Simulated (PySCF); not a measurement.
# TPSSh/6-31G(d) (spherical functions) run of BHSClF (SMILES FB(S)Cl)

Aim: the vertical ionisation energy of BHSClF at TPSSh/6-31G* (spherical functions), from 2 runs. 

The results are computed with PySCF 2.14.0.

### 1 The structure to begin with

BHSClF: 5 atoms, total charge 0, spin state singlet. SMILES: `FB(S)Cl`. The coordinates come from a PBE0-D4/def2-TZVP relaxation. This is one conformer, not always the lowest.

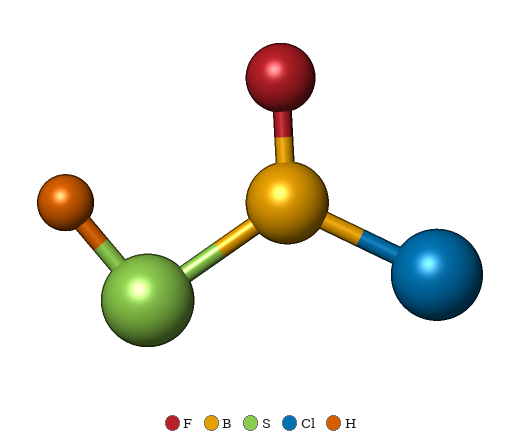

The structure, seen from a chosen angle (fluorine red, boron amber, sulfur green, chlorine blue, hydrogen orange).

### 2 The energy at TPSSh/6-31G(d) (spherical functions)

The input, input.py:

```python
from pyscf import gto, dft

molecule = gto.M(
    atom='''
F     -0.530000    -1.166500     0.714900
B     -0.425100    -0.151000    -0.119600
S      1.059600     0.851000    -0.211000
Cl    -1.776300     0.224400    -1.165000
H      1.721700     0.168500     0.739200
''',
    max_memory=1860,
    spin=0,
    basis='6-31g*',
    verbose=3,
)

mf = dft.RKS(molecule, xc='tpssh')
mf.grids.level = 2
mf.conv_tol = 1e-10
mf.kernel()
if not mf.converged:
    mf = mf.newton().run(mf.mo_coeff, mf.mo_occ)

etot = mf.e_tot
print('Final energy', etot)
```

Command:

```sh
$ OMP_NUM_THREADS=1 python input.py
```

Output:

```text
converged SCF energy = -983.799252451003
Final energy -983.7992524510034
```

It took 4.5 s on 1 thread of Intel Xeon Platinum 8488C (Sapphire Rapids), shared host; peak memory 0.29 GiB.

### 3 The doublet cation at the same level

The input, run.py:

```python
from pyscf import gto, dft

system = gto.M(
    atom=[
    ('F', (-0.530000, -1.166500, 0.714900)),
    ('B', (-0.425100, -0.151000, -0.119600)),
    ('S', (1.059600, 0.851000, -0.211000)),
    ('Cl', (-1.776300, 0.224400, -1.165000)),
    ('H', (1.721700, 0.168500, 0.739200)),
],
    max_memory=1860,
    charge=1,
    spin=1,
    basis='6-31g*',
    verbose=3,
)

mf = dft.UKS(system)
mf.xc = 'tpssh'
mf.grids.level = 2
mf.conv_tol = 1e-10
mf.kernel()
if not mf.converged:
    mf = mf.newton().run(mf.mo_coeff, mf.mo_occ)

e_final = mf.e_tot
print('E(%s) = %.9f' % ('TPSSH', e_final))
```

Command:

```sh
$ OMP_NUM_THREADS=1 python run.py
```

Output:

```text
converged SCF energy = -983.409657961566  <S^2> = 0.75717476  2S+1 = 2.0071619
E(TPSSH) = -983.409657962
```

It took 8.1 s on 1 thread of Intel Xeon Platinum 8488C (Sapphire Rapids), shared host; peak memory 0.3 GiB.

### 4 Summary of results

At TPSSh/6-31G* (spherical functions):

```
                                          quantity          value
                      singlet BHSClF: total energy  -983.79925 Eh
                     singlet BHSClF: dipole moment         1.45 D
                       singlet BHSClF: HOMO energy       -7.66 eV
                       singlet BHSClF: LUMO energy       -0.87 eV
                     singlet BHSClF: HOMO–LUMO gap        6.79 eV
                      doublet cation: total energy  -983.40966 Eh
doublet cation: HOMO energy (highest over α and β)      -14.70 eV
 doublet cation: LUMO energy (lowest over α and β)      -13.46 eV
                              doublet cation: ⟨S²⟩          0.757
vertical ionisation energy (to the doublet cation)      10.601 eV
```

In words: Removing an electron at fixed nuclei costs 10.60 eV (1023 kJ/mol). The negative HOMO energy of the first species, 7.66 eV, lies 2.94 eV below that difference. Mulliken charges (singlet BHSClF) run from -0.21 on F1 to +0.33 on B2. Mulliken charges (doublet cation) run from -0.15 on F1 to +0.44 on S3.
